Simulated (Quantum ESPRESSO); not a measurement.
**Near-edge structure at the S K edge of CdS (Greenockite, P6_3mc)**

Aim: the near-edge shape at the S K edge of CdS (Greenockite, P6_3mc), and what the core hole does to it.

Calculated with Quantum ESPRESSO 7.5; X-ray absorption near-edge structure, plane-wave PAW PBE, one-electron final states by a Lanczos continued fraction.

The database entry behind the starting cell differs from later determinations by our own check (about 0.35 % long), so it need not match the best structure at ambient conditions.

**1. Starting point**

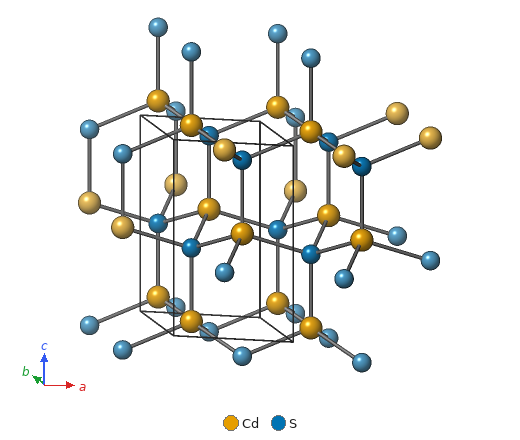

Start, viewed slightly off an axis; cadmium orange, sulfur blue. 2×2×1 cells are drawn. Some periodic images of atoms are drawn too.

**2. The field without a hole**

A plain self-consistent run shows whether there is a gap, which decides the set-up of the core-hole run.

The PAW data sets are made with ld1.x, with reconstruction data.

scf.in

```
&control
   calculation='scf', prefix='x', pseudo_dir='../pp', outdir='tmp', tprnfor=.true.
/
&system
   ibrav=0, nat=4, ntyp=3, nbnd=22
   ecutwfc=44, ecutrho=560
   occupations='smearing', smearing='mv', degauss=0.015
/
&electrons
   conv_thr=4.0e-08, electron_maxstep=120
   mixing_beta=0.5
/
ATOMIC_SPECIES
Cd 1.0 Cd.pbe-n-kjpaw.UPF
S3 1.0 S.pbe-nl-kjpaw.UPF
S 1.0 S.pbe-nl-kjpaw.UPF
CELL_PARAMETERS angstrom
  4.15000000 0.00000000 0.00000000
  -2.07500000 3.59400543 0.00000000
  0.00000000 0.00000000 6.73700000
ATOMIC_POSITIONS crystal
Cd   0.66666667 0.33333333 0.50000000
Cd   0.33333333 0.66666667 0.00000000
S3   0.66666667 0.33333333 0.87500000
S    0.33333333 0.66666667 0.37500000
K_POINTS automatic
7 7 4 0 0 0
```

Started as:

```bash
$ OMP_NUM_THREADS=1 mpirun --oversubscribe --bind-to none -np 4 pw.x -nk 4 -in scf.in > scf.out
```

Output:

```text
     [... banner and references ...]
using ibrav=0 with symmetry is DISCOURAGED, use correct ibrav instead

     G-vector sticks info
     --------------------

     Using Slab Decomposition

     bravais-lattice index     =            0
     lattice parameter (alat)  =       7.8424  a.u.
     unit-cell volume          =     678.0941 (a.u.)^3
     number of atoms/cell      =            4
     number of atomic types    =            3
     number of electrons       =        36.00
     number of Kohn-Sham states=           22
     kinetic-energy cutoff     =      44.0000  Ry
     charge density cutoff     =     560.0000  Ry
     scf convergence threshold =      4.0E-08
     mixing beta               =       0.5000
     number of iterations used =            8  plain     mixing
     Exchange-correlation= SLA  PW   PBX  PBC
                           (   1   4   3   4   0   0   0)

     celldm(1)=   7.842363  celldm(2)=   0.000000  celldm(3)=   0.000000
     celldm(4)=   0.000000  celldm(5)=   0.000000  celldm(6)=   0.000000

     crystal axes: (cart. coord. in units of alat)
               a(1) = (   1.000000   0.000000   0.000000 )
               a(2) = (  -0.500000   0.866025   0.000000 )
               a(3) = (   0.000000   0.000000   1.623373 )

     reciprocal axes: (cart. coord. in units 2 pi/alat)
               b(1) = (  1.000000  0.577350 -0.000000 )
               b(2) = (  0.000000  1.154701  0.000000 )
               b(3) = (  0.000000 -0.000000  0.616001 )

     PseudoPot. #1 for Cd:     Pseudo is Projector augmented-wave + core cor, Zval = 12.0

     ../pp/S.pbe-nl-kjpaw.UPF
     Pseudo is Projector augmented-wave + core cor, Zval =  6.0
     Shape of augmentation charge: PSQ
     Using radial grid of 1151 points,  4 beta functions with:
                l(1) =   0
                l(2) =   0
                l(3) =   1
                l(4) =   1
     Q(r) pseudized with 0 coefficients

     ../pp/S.pbe-nl-kjpaw.UPF
     Pseudo is Projector augmented-wave + core cor, Zval =  6.0
     Shape of augmentation charge: PSQ
     Using radial grid of 1151 points,  4 beta functions with:
                l(1) =   0
                l(2) =   0
                l(3) =   1
                l(4) =   1
     Q(r) pseudized with 0 coefficients

     atomic species   valence    mass     pseudopotential
     Cd               12.00     1.00000     Cd( 1.00)
     S3                6.00     1.00000     S ( 1.00)
     S                 6.00     1.00000     S ( 1.00)

      6 Sym. Ops. (no inversion) found

   Cartesian axes

     site n.     atom                  positions (alat units)
         1        Cd     tau(   1) = (   0.5000000   0.2886751   0.8116867  )
         2        Cd     tau(   2) = (  -0.0000000   0.5773503   0.0000000  )
         3        S3     tau(   3) = (   0.5000000   0.2886751   1.4204518  )
         4        S      tau(   4) = (  -0.0000000   0.5773503   0.6087651  )

     number of k points=    28  Marzari-Vanderbilt smearing, width (Ry)=  0.0150
                       cart. coord. in units 2pi/alat
        k(    1) = (   0.0000000   0.0000000   0.0000000), wk =   0.0102041
        k(    2) = (   0.0000000   0.0000000   0.1540003), wk =   0.0204082
        k(    3) = (   0.0000000   0.0000000  -0.3080006), wk =   0.0102041
        k(    4) = (   0.0000000   0.1649572   0.0000000), wk =   0.0612245
        k(    5) = (   0.0000000   0.1649572   0.1540003), wk =   0.0612245
[...]
k(   26) = (   0.0000000  -0.3299144   0.1540003), wk =   0.0612245
        k(   27) = (   0.0000000  -0.4948717   0.1540003), wk =   0.0612245
        k(   28) = (  -0.1428571  -0.4123930   0.1540003), wk =   0.1224490

     Dense  grid:   151829 G-vectors     FFT dimensions: (  60,  60,  96)

     Smooth grid:    26789 G-vectors     FFT dimensions: (  36,  36,  54)

     Initial potential from superposition of free atoms

[...]
ethr =  5.66E-09,  avg # of iterations =  4.1

     total energy              =    -896.39572735 Ry
     estimated scf accuracy    <       0.00000013 Ry

     iteration # 10     ecut=    44.00 Ry     beta= 0.50
     Davidson diagonalization with overlap
     ethr =  3.65E-10,  avg # of iterations =  4.9

     total energy              =    -896.39572722 Ry
     estimated scf accuracy    <       0.00000041 Ry

     iteration # 11     ecut=    44.00 Ry     beta= 0.50
     Davidson diagonalization with overlap
     ethr =  3.65E-10,  avg # of iterations =  3.0

     End of self-consistent calculation

          k = 0.0000 0.0000 0.0000 (  3357 PWs)   bands (ev):

    -6.8642  -6.4387  -2.2106  -2.1885  -2.1885  -2.1022  -2.1022  -1.7876
    -1.7876  -1.6974  -1.6974  -1.3640   1.0976   4.6809   4.6809   5.3986
     5.4410   5.4411   6.6292   8.2268  11.9026  11.9034

          k = 0.0000 0.0000 0.1540 (  3345 PWs)   bands (ev):

    -6.8005  -6.4986  -2.1792  -2.1792  -2.1653  -2.1184  -2.1184  -1.7713
    -1.7713  -1.7075  -1.7075  -1.6310   1.7066   4.4034   4.7857   4.7857
     5.3227   5.3227   7.5173   8.2998  11.7577  12.5241

          k = 0.0000 0.0000-0.3080 (  3314 PWs)   bands (ev):

    -6.6477  -6.6477  -2.1520  -2.1520  -2.1520  -2.1520  -1.9860  -1.9859
[...]
5.0475   5.0475   8.2775   8.2775  11.6314  11.6314

          k = 0.0000 0.1650 0.0000 (  3361 PWs)   bands (ev):

[...]
5.2507   5.3044   7.5705   8.9188  11.3195  12.1832

          k = 0.0000 0.1650 0.1540 (  3350 PWs)   bands (ev):

[...]
5.0143   5.1678   8.1027   8.9841  11.2809  11.7032

          k = 0.0000 0.1650-0.3080 (  3340 PWs)   bands (ev):

[...]
k = 0.0000 0.3299 0.0000 (  3340 PWs)   bands (ev):

[...]
k = 0.0000 0.3299-0.3080 (  3330 PWs)   bands (ev):

[...]
k = 0.0000 0.4949-0.3080 (  3338 PWs)   bands (ev):

[...]
k = 0.1429 0.2474-0.3080 (  3344 PWs)   bands (ev):

[...]
k = 0.1429 0.4124-0.3080 (  3326 PWs)   bands (ev):

[...]
k = 0.1429 0.5774 0.1540 (  3340 PWs)   bands (ev):

[...]
k = 0.1429 0.5774-0.3080 (  3340 PWs)   bands (ev):

[...]
k = 0.2857 0.4949 0.0000 (  3338 PWs)   bands (ev):

[...]
k = 0.2857 0.4949 0.1540 (  3345 PWs)   bands (ev):

[...]
k = 0.2857 0.4949-0.3080 (  3340 PWs)   bands (ev):

[...]
k = 0.0000-0.1650 0.1540 (  3350 PWs)   bands (ev):

[...]
k = 0.0000-0.3299 0.1540 (  3347 PWs)   bands (ev):

[...]
4.7290   4.8276   8.6798   9.5610  10.9354  11.2355

          k = 0.0000-0.4949 0.1540 (  3345 PWs)   bands (ev):

[...]
-1.7181  -1.6773  -1.4974  -1.2718   1.3412   1.8651   3.2637   3.7822
     4.4107   4.5657   8.7572   9.3966  10.9872  11.0958

          k =-0.1429-0.4124 0.1540 (  3330 PWs)   bands (ev):

    -6.4847  -6.3483  -2.0907  -2.0780  -1.9866  -1.9523  -1.8507  -1.8231
    -1.7385  -1.7202  -1.5838  -1.2678   1.5709   2.2022   3.2546   3.5540
     4.3090   4.5690   9.1693  10.0245  10.8492  11.3067

     the Fermi energy is     6.1875 ev

!    total energy              =    -896.39572727 Ry
     total all-electron energy =    -23975.696843 Ry
     estimated scf accuracy    <       0.00000001 Ry
     smearing contrib. (-TS)   =       0.00000003 Ry
     internal energy E=F+TS    =    -896.39572730 Ry

     The total energy is F=E-TS. E is the sum of the following terms:
     one-electron contribution =     -73.31138722 Ry
     hartree contribution      =      66.29371164 Ry
     xc contribution           =     -56.03654992 Ry
     ewald contribution        =    -169.76338554 Ry
     one-center paw contrib.   =    -663.57811626 Ry

     convergence has been achieved in  11 iterations

     Forces acting on atoms (cartesian axes, Ry/au):

     atom    1 type  1   force =     0.00000000    0.00000000   -0.00271441
     atom    2 type  1   force =     0.00000000    0.00000000   -0.00270842
     atom    3 type  2   force =     0.00000000    0.00000000    0.00271729
     atom    4 type  3   force =     0.00000000    0.00000000    0.00270554

     Total force =     0.005423     Total SCF correction =     0.000030

     XML data file, charge density, pseudopotentials, collected wavefunctions

=------------------------------------------------------------------------------=
   JOB DONE.
=------------------------------------------------------------------------------=
```

Elapsed: 20 s, on 4 MPI ranks of Arm Neoverse V2, shared host; peak memory 0.25 GiB; 79 s of CPU time.

Absorbing atoms carry a label of their own (element plus a letter or digit), as the spectrum program needs them as separate species.

The mesh shows a gap of 1.19 eV, so the hole is first treated in a charged cell, without the excited electron.

**3. Spectrum without a core hole, S atom 3**

This cheap baseline ignores the attraction of the hole: it shows the absorber's empty states as they are in the ground state.

The absorber has 1 Cd at 2.53 Å and 3 Cd at 2.54 Å (tetrahedral, site symmetry 3m).

xspectra.in

```
&input_xspectra
   calculation='xanes_dipole', edge='K'
   prefix='x', outdir='tmp', xiabs=2, xe0=6.0351
   xonly_plot=.false., x_save_file='xanes.sav'
   xniter=3000, xcheck_conv=20, xerror=0.005
   xcoordcrys=.false., xepsilon(1)=1, xepsilon(2)=0, xepsilon(3)=0
/
&plot
   xnepoint=413, xemin=-10, xemax=45, terminator=.true., cut_occ_states=.true.
   xgamma=0.4
/
&pseudos
   filecore='../S.wfc'
/
&cut_occ
   cut_desmooth=0.1, cut_stepl=0.05, cut_stepu=0.05, cut_ierror=1e-5
/
6 6 4 0 0 0
```

Started as:

```bash
$ OMP_NUM_THREADS=1 mpirun --oversubscribe --bind-to none -np 4 xspectra.x -nk 4 -in xspectra.in > xspectra.out
```

Output:

```text
     [... banner and references ...]
Reading input_file

     calculation: xanes_dipole

     xepsilon  [cartesian coordinates]:   1.000000   0.000000   0.000000

     xonly_plot: FALSE
        => complete calculation: Lanczos + spectrum plot

     filecore (core-wavefunction file): ../S.wfc

     main plot parameters:
        cut_occ_states: TRUE
        gamma_mode:  constant
        -> using xgamma [eV]:  0.40
        xemin [eV]: -10.00
        xemax [eV]:  45.00
        xnepoint:  413
        xe0 [eV]:   6.035100 (energy zero read in input file)

[...]
Results of STEP 1 successfully written in x_save_file
     x_save_file name:
     ->  xanes.sav
     x_save_file version:  2

     ... End STEP 1 ...

     ... Begin STEP 2 ...

     The spectrum is calculated using the following parameters:
        xe0 [eV]:    6.0351
        the occupied states are elimintate from the spectrum
        xemin [eV]: -10.00
        xemax [eV]:  45.00
        xnepoint:  413
        constant broadening parameter [eV]:    0.400
        Core level energy [eV]:  -2472.
         (from electron binding energy of neutral atoms in X-ray data booklet)

     Cross-section successfully written in xanes.dat

     ... End STEP 2 ...

                                END JOB XSpectra
```

Wall time 56 s (4 MPI ranks); peak memory 0.22 GiB; 3.7 min of CPU time.

The S K spectrum, S atom 3, no core hole (energy from the lowest empty level; intensity scaled to a mean of 1 over the first 20 eV; the points at xe0, where the cut of filled states can leave a spike, are interpolated; polarised curves are means over the symmetry-equivalent atoms):

```
E (eV)  isotropic  ε ⊥ c  ε ∥ c
  -2.0       0.04   0.04   0.04
  -0.5       0.07   0.07   0.08
   1.0       0.26   0.26   0.26
   2.5       1.15   1.13   1.18
   4.0       1.42   1.42   1.41
   5.5       1.52   1.53   1.49
   7.0       1.63   1.55   1.80
   8.5       0.91   1.03   0.69
  10.0       0.65   0.59   0.78
  11.5       0.74   0.73   0.74
  13.0       0.99   0.87   1.21
  14.5       1.24   1.29   1.14
  16.0       0.93   0.88   1.04
  17.5       0.78   0.76   0.81
  19.0       0.74   0.76   0.69
  20.5       0.60   0.65   0.50
  22.0       0.78   0.78   0.77
  23.5       0.89   0.83   1.00
  25.0       1.15   1.12   1.20
  26.5       1.33   1.36   1.28
  28.0       0.86   0.77   1.02
  29.5       0.95   0.88   1.11
  31.0       1.31   1.41   1.12
```

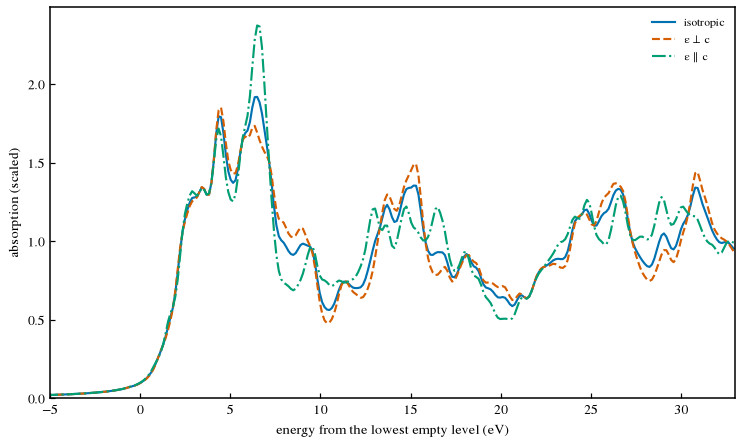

The S K edge, S atom 3, no core hole: main maxima at 4.4, 6.5 and 15.2 eV.

Main maxima below 24 eV (height): 3.4 eV (1.34), 4.4 eV (1.79), 6.5 eV (1.92), 9.0 eV (0.98), 13.7 eV (1.23) and 15.2 eV (1.35). A K edge sees empty p states on the absorber.

**4. Another broadening**

The final state's lifetime shortens with energy, so measured features broaden above the edge; the saved Lanczos coefficients are redrawn with a width that grows.

xspectra_plot.in

```
&input_xspectra
   calculation='xanes_dipole', edge='K'
   prefix='x', outdir='tmp', xiabs=2, xe0=6.0351
   xonly_plot=.true., x_save_file='xanes.sav'
   xniter=3000, xcheck_conv=20, xerror=0.005
   xcoordcrys=.false., xepsilon(1)=1, xepsilon(2)=0, xepsilon(3)=0
/
&plot
   xnepoint=413, xemin=-10, xemax=45, terminator=.true., cut_occ_states=.true.
   gamma_mode='variable', gamma_energy(1)=4, gamma_energy(2)=25, gamma_value(1)=0.3, gamma_value(2)=2.5
/
&pseudos
   filecore='../S.wfc'
/
&cut_occ
   cut_desmooth=0.1, cut_stepl=0.05, cut_stepu=0.05, cut_ierror=1e-5
/
6 6 4 0 0 0
```

Started as:

```bash
$ OMP_NUM_THREADS=1 xspectra.x -in xspectra_plot.in > xspectra_plot.out
```

Output:

```text
     [... banner and references ...]
Reading input_file
     -------------------------------------------------------------------------

     calculation: xanes_dipole

     xonly_plot: TRUE
        => only the spectrum plot

     main plot parameters:
        cut_occ_states: TRUE
        gamma_mode:  variable
        -> first, constant up to point ( 4.00, 0.30) [eV]
        -> then, linear up to point (25.00, 2.50) [eV]
        -> finally, constant up to xemax
        xemin [eV]: -10.00
        xemax [eV]:  45.00
        xnepoint:  413
[...]
xemin [eV]: -10.00
        xemax [eV]:  45.00
        xnepoint:  413
        energy-dependent broadening parameter:
         -> first, constant up to point ( 4.00, 0.30) [eV]
         -> then, linear up to point (25.00, 2.50) [eV]
         -> finally, constant up to xemax
        Core level energy [eV]:  -2472.
         (from electron binding energy of neutral atoms in X-ray data booklet)

     Cross-section successfully written in xanes.dat

     -------------------------------------------------------------------------
                                END JOB XSpectra
     -------------------------------------------------------------------------
[key lines of the parts left out:]
Fermi level [eV]:   5.4411
```

Elapsed: 3.6 s, on 1 MPI rank; peak memory 0.05 GiB.

With a Lorentzian half width 0.3 eV up to 4 eV, rising linearly to 2.5 eV at 25 eV (counted from xe0, 0.6 eV below the zero used here), the maxima are 2.9 eV (1.36), 3.4 eV (1.43), 4.4 eV (1.82), 6.4 eV (1.74) and 14.6 eV (1.07).

**5. Reference energy of the supercell**

The photon energy needs a difference of total energies, so the cell and mesh of the coming hole run are first run without a hole.

scf.in

```
&control
   calculation='scf', prefix='x', pseudo_dir='../pp', outdir='tmp', tprnfor=.true.
/
&system
   ibrav=0, nat=12, ntyp=2, nbnd=58
   ecutwfc=44, ecutrho=560
   occupations='fixed'
/
&electrons
   conv_thr=1.2e-07, electron_maxstep=120
   mixing_beta=0.5
/
ATOMIC_SPECIES
Cd 1.0 Cd.pbe-n-kjpaw.UPF
S 1.0 S.pbe-nl-kjpaw.UPF
CELL_PARAMETERS angstrom
  0.00000000 -7.18801085 0.00000000
  6.22500000 -3.59400543 0.00000000
  -2.07500000 3.59400543 6.73700000
ATOMIC_POSITIONS crystal
Cd   0.83333333 0.50000000 0.50000000
Cd   0.16666667 0.83333333 0.50000000
Cd   0.50000000 0.16666667 0.50000000
Cd   0.66666667 0.00000000 0.00000000
Cd   0.00000000 0.33333333 0.00000000
Cd   0.33333333 0.66666667 0.00000000
S    0.95833333 0.62500000 0.87500000
S    0.29166667 0.95833333 0.87500000
S    0.62500000 0.29166667 0.87500000
S    0.79166667 0.12500000 0.37500000
S    0.12500000 0.45833333 0.37500000
S    0.45833333 0.79166667 0.37500000
K_POINTS automatic
3 3 3 0 0 0
```

Started as:

```bash
$ OMP_NUM_THREADS=1 mpirun --oversubscribe --bind-to none -np 4 pw.x -nk 4 -in scf.in > scf.out
```

Output:

```text
     [... banner and references ...]
[banner, memory and clock lines left out]
Found identity + (  0.3333  0.3333  0.0000) symmetry
     This is a supercell, fractional translations are disabled
     using ibrav=0 with symmetry is DISCOURAGED, use correct ibrav instead

     G-vector sticks info

     bravais-lattice index     =            0
     lattice parameter (alat)  =      13.5834  a.u.
     unit-cell volume          =    2034.2823 (a.u.)^3
     number of atoms/cell      =           12
[...]
Forces acting on atoms (cartesian axes, Ry/au):

     atom    1 type  1   force =    -0.00000750   -0.00001327   -0.00267073
     atom    2 type  1   force =     0.00001524    0.00000014   -0.00267073
     atom    3 type  1   force =    -0.00000774    0.00001313   -0.00267073
[...]
atom   11 type  2   force =     0.00000118   -0.00000203    0.00266679
     atom   12 type  2   force =    -0.00000235   -0.00000001    0.00266679

     Total force =     0.009238     Total SCF correction =     0.000094

     XML data file, charge density, pseudopotentials, collected wavefunctions
[key lines of the parts left out:]
!    total energy              =   -2689.18647647 Ry
convergence has been achieved in  12 iterations
```

It took 66 s on 4 MPI ranks; peak memory 0.64 GiB; 4.4 min of CPU time.

Reference energy: -978617.911 eV with the cores included.

(Continued in part 2 of 4.)

[Banner, clock and machine lines of the logs are left out without a mark of their own.]

[Logs are printed without paths, hosts, clocks, repeated set-up lines and the standing remarks that a program may print on its own settings, such as how far it seeks lower states.]

[Hosts, paths, dates, database ids (printed as entryN), source tags and the programs' standing remarks are cut or masked in the printed files.]

[Lists of maxima count a maximum above −3 eV only where it reaches 4 % of the highest in the window and stands out from its surroundings by 2 % of it (1.5 % where it reaches 55 %); shoulders and weaker maxima are passed over, and of the rest the first, up to two pre-edge ones and the few strongest are named.]
